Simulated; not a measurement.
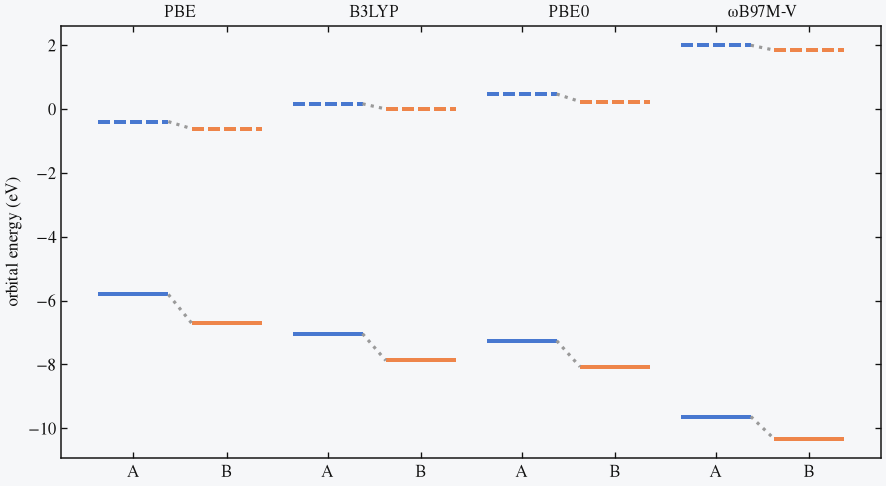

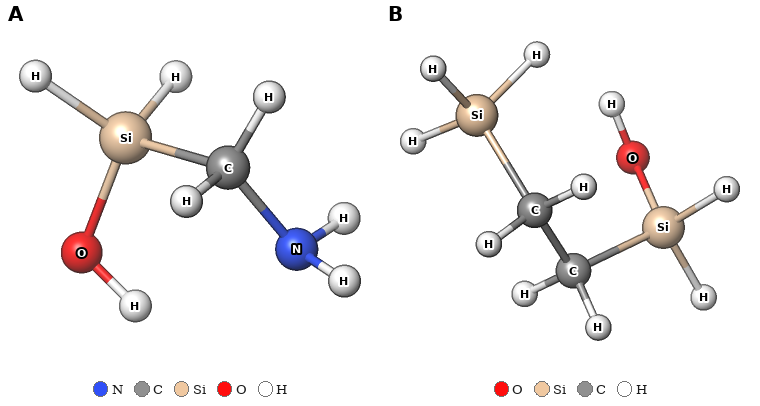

One change: A, CH₇NOSi (SMILES NC[SiH2]O), becomes B, C₂H₁₀OSi₂ (SMILES O[SiH2]CC[SiH3]). NH₂ on C is replaced by CH₅Si (bound through C). HOMO (solid) and LUMO (dashed) computed in def2-TZVPP at PBE0-D4/def2-TZVP geometries, both minima by their frequencies, gas phase. Empty levels above zero depend strongly on the basis.

What does the change do to HOMO and LUMO?

PBE: the HOMO falls by 0.90 eV, the LUMO falls by 0.22 eV, and the separation goes from 5.41 to 6.09 eV. B3LYP: the HOMO falls by 0.84 eV, the LUMO falls by 0.16 eV, and the separation goes from 7.20 to 7.88 eV. PBE0: the HOMO falls by 0.81 eV, the LUMO falls by 0.24 eV, and the separation goes from 7.73 to 8.30 eV. ωB97M-V: the HOMO falls by 0.70 eV, the LUMO falls by 0.15 eV, and the separation goes from 11.63 to 12.17 eV.

Do the functionals agree on the effect?

They agree on the direction for both levels; the HOMO shift lies between −0.90 and −0.70 eV and the LUMO shift between −0.24 and −0.15 eV, while the separations themselves differ by up to 6.2 eV between functionals.

Note: one conformer of each flexible molecule.
